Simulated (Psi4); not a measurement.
# HF/STO-3G run of C2H6Se (SMILES C[Se]C)

What is the vertical singlet–triplet gap of C2H6Se at HF/STO-3G? 

The results are computed with Psi4 1.11.

### 1 The structure to begin with

C2H6Se has 9 atoms, charge 0, and is taken as a singlet. SMILES: `C[Se]C`. The shape is that of a PBE0-D4/def2-TZVP optimisation.

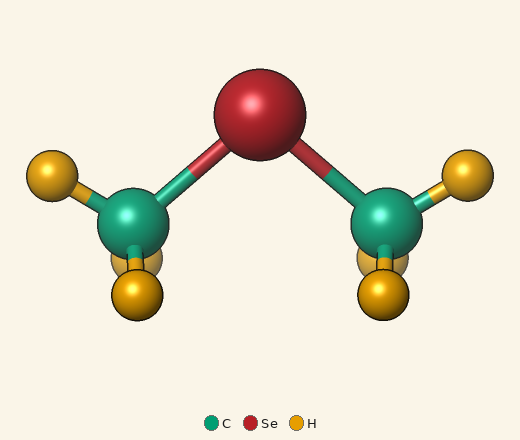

Viewed from a chosen angle; carbon teal, selenium red, hydrogen amber.

### 2 Energy and gradient at HF/STO-3G

File calc.in:

```
memory 1600 mb

molecule m {
  0 1
  C     -0.594400     0.668400    -1.138000
  Se     1.137100     0.569700    -0.268200
  C      0.625700    -0.672800     1.131400
  H     -0.892600    -0.313800    -1.503200
  H     -0.489400     1.349300    -1.982000
  H     -1.343000     1.060700    -0.450400
  H     -0.158200    -0.242200     1.753800
  H      0.291600    -1.615500     0.699100
  H      1.511500    -0.850200     1.740300
  symmetry c1
}

set basis STO-3G
set reference rhf
set puream true
set e_convergence 1e-09
set d_convergence 1e-08
set scf_type pk

energy_value, wavefunction = gradient('scf', return_wfn=True)
oeprop(wavefunction, 'DIPOLE', 'LOWDIN_CHARGES', 'MULLIKEN_CHARGES')
```

On the command line:

```console
$ psi4 calc.in calc.out -n 1
```

calc.out:

```text
[...]
  Running in c1 symmetry.
[...]
  Nuclear repulsion =  187.068899557279138
[...]
  Multiplicity = 1
[...]
  Nalpha       = 26
  Nbeta        = 26
[...]
    Number of basis functions: 34
[...]
   @RHF iter   1: -2451.70121655727917   -4.13760e+00   1.24928e-02 DIIS/ADIIS
[...]
   @RHF iter   9: -2451.86331157946552    4.54747e-13   1.27814e-09 DIIS
[...]
    Orbital Energies [Eh]
    ---------------------
    Doubly Occupied:
       1A   -455.590758     2A    -58.754492     3A    -53.469330
       4A    -53.468503     5A    -53.466888     6A    -11.048664
       7A    -11.048613     8A     -8.217545     9A     -6.058898
      10A     -6.054029    11A     -6.044641    12A     -1.678564
      13A     -1.678031    14A     -1.667711    15A     -1.663039
      16A     -1.661110    17A     -0.968053    18A     -0.904857
      19A     -0.701354    20A     -0.561169    21A     -0.557872
      22A     -0.537614    23A     -0.534178    24A     -0.415479
      25A     -0.340714    26A     -0.242771
[...]
  @RHF Final Energy: -2451.86331157946552
   => Energetics <=
    Nuclear Repulsion Energy =            187.0688995572791384
    One-Electron Energy =               -3803.1946674110304230
    Two-Electron Energy =                1164.2624562742855687
    Total Energy =                      -2451.8633115794655168
[...]
  -Total Gradient:
     Atom            X                  Y                   Z
    ------   -----------------  -----------------  -----------------
       1       -0.010032866927    -0.001798606996    -0.002028842717
       2        0.005593227063     0.002864089960    -0.001299515539
       3       -0.005709130437    -0.006348064975     0.005720423714
       4        0.002258626459    -0.004871563832    -0.001133953355
       5        0.004111620798     0.003663153687    -0.003019723654
       6       -0.000257311148     0.002799411855     0.004755666097
       7       -0.002266087910     0.004955987804     0.001184594043
       8        0.000281688552    -0.002794015595    -0.004772435607
       9        0.006020233552     0.001529608067     0.000593787008
[...]
 Multipole Moments:
 ------------------------------------------------------------------------------------
     Multipole            Electronic (a.u.)      Nuclear  (a.u.)        Total (a.u.)
 ------------------------------------------------------------------------------------
 L = 1.  Multiply by 2.5417464519 to convert [e a0] to [Debye]
 Dipole X            :          8.6806621           -9.1958005           -0.5151385
 Dipole Y            :          4.4266404           -4.6893379           -0.2626975
 Dipole Z            :         -2.0505948            2.1722450            0.1216502
 Magnitude           :                                                    0.5909115
[...]
  Mulliken Charges: (a.u.)
   Center  Symbol    Alpha    Beta     Spin     Total
       1     C     3.13024  3.13024  0.00000 -0.26048
       2    SE    16.95622 16.95622  0.00000  0.08756
       3     C     3.13023  3.13023  0.00000 -0.26047
       4     H     0.46488  0.46488  0.00000  0.07024
       5     H     0.46188  0.46188  0.00000  0.07624
       6     H     0.46488  0.46488  0.00000  0.07024
       7     H     0.46489  0.46489  0.00000  0.07021
       8     H     0.46489  0.46489  0.00000  0.07022
       9     H     0.46188  0.46188  0.00000  0.07624
   Total alpha = 26.00000, Total beta = 26.00000, Total charge = -0.00000
[...]
```

Wall time 2.1 s (1 thread of Intel Xeon Platinum 8488C (Sapphire Rapids), shared host); peak memory 0.2 GiB.

### 3 The triplet: a single-point energy at UHF/STO-3G

File c2h6se.xyz:

```xyz
9
C2H6Se
C     -0.594400     0.668400    -1.138000
Se     1.137100     0.569700    -0.268200
C      0.625700    -0.672800     1.131400
H     -0.892600    -0.313800    -1.503200
H     -0.489400     1.349300    -1.982000
H     -1.343000     1.060700    -0.450400
H     -0.158200    -0.242200     1.753800
H      0.291600    -1.615500     0.699100
H      1.511500    -0.850200     1.740300
```

File run.py:

```python
import psi4

psi4.set_memory(1600000000)
psi4.set_num_threads(1)
psi4.core.set_output_file('run.log', False)

with open('c2h6se.xyz') as f:
    atoms = ''.join(f.readlines()[2:])
mol = psi4.geometry('0 3\n' + atoms + 'symmetry c1')

psi4.set_options({
    'basis': 'STO-3G',
    'reference': 'uhf',
    'puream': True,
    'e_convergence': 1e-09,
    'd_convergence': 1e-08,
    'scf_type': 'pk',
    'maxiter': 200,
})

result, w = psi4.energy('scf', return_wfn=True)
print('E =', round(result, 9))
```

On the command line:

```console
$ python run.py
```

run.log:

```text
[...]
  Running in c1 symmetry.
[...]
  Nuclear repulsion =  187.068899557279138
[...]
  Multiplicity = 3
[...]
  Nalpha       = 27
  Nbeta        = 25
[...]
    Number of basis functions: 34
[...]
   @UHF iter   1: -2451.40472437823109   -3.84110e+00   1.18655e-02 ADIIS/DIIS
[...]
   @UHF iter  17: -2451.61444692118221   -9.09495e-13   6.91935e-09 DIIS
[...]
   @S^2 Observed:                2.025500520E+00
[...]
    Orbital Energies [Eh]
    ---------------------
    Alpha Occupied:
       1A   -455.647931     2A    -58.810551     3A    -53.527722
       4A    -53.524762     5A    -53.522777     6A    -10.980961
       7A    -10.980692     8A     -8.275920     9A     -6.120609
      10A     -6.110346    11A     -6.105411    12A     -1.730875
      13A     -1.729036    14A     -1.726991    15A     -1.723661
      16A     -1.720674    17A     -0.980785    18A     -0.894716
      19A     -0.743581    20A     -0.551295    21A     -0.534164
      22A     -0.527253    23A     -0.512985    24A     -0.454990
      25A     -0.399302    26A     -0.344889    27A      0.004410
    Alpha Virtual:
[...]
  @UHF Final Energy: -2451.61444692118221
   => Energetics <=
    Nuclear Repulsion Energy =            187.0688995572791384
    One-Electron Energy =               -3801.9374314570022761
    Two-Electron Energy =                1163.2540849785407318
    Total Energy =                      -2451.6144469211822070
  UHF NO Occupations:
  HONO-2 :   25  A 1.9881409
  HONO-1 :   26  A 1.0000000
[...]
 Multipole Moments:
 ------------------------------------------------------------------------------------
     Multipole            Electronic (a.u.)      Nuclear  (a.u.)        Total (a.u.)
 ------------------------------------------------------------------------------------
 L = 1.  Multiply by 2.5417464519 to convert [e a0] to [Debye]
 Dipole X            :          9.1189954           -9.1958005           -0.0768052
 Dipole Y            :          4.6511055           -4.6893379           -0.0382324
 Dipole Z            :         -2.1552117            2.1722450            0.0170333
 Magnitude           :                                                    0.0874693
[...]
```

The script printed:

```text
E = -2451.614446921
```

Run time: 1.8 s. Hardware: 1 thread of Intel Xeon Platinum 8488C (Sapphire Rapids), shared host; peak memory 0.2 GiB.

### 4 What came out

Level: HF/STO-3G.

| quantity | value |
| --- | --- |
| singlet: total energy | -2451.86331 Eh |
| singlet: dipole moment | 1.50 D |
| singlet: HOMO energy | -6.61 eV |
| singlet: LUMO energy | 10.22 eV |
| singlet: HOMO–LUMO gap | 16.82 eV |
| singlet: largest force on an atom | 0.534 eV/Å |
| triplet: total energy | -2451.61445 Eh |
| triplet: dipole moment | 0.22 D |
| triplet: HOMO energy (highest over α and β) | 0.12 eV |
| triplet: LUMO energy (lowest over α and β) | 3.33 eV |
| triplet: ⟨S²⟩ | 2.026 |
| vertical energy of the triplet above the singlet | 6.772 eV |

In words: At this shape the triplet lies 6.77 eV (653 kJ/mol) above the singlet. The largest force (singlet) is 0.53 eV/Å: the shape isn't a stationary point for this species at this level. In a minimal basis such a difference can be off by several eV, whatever the method.
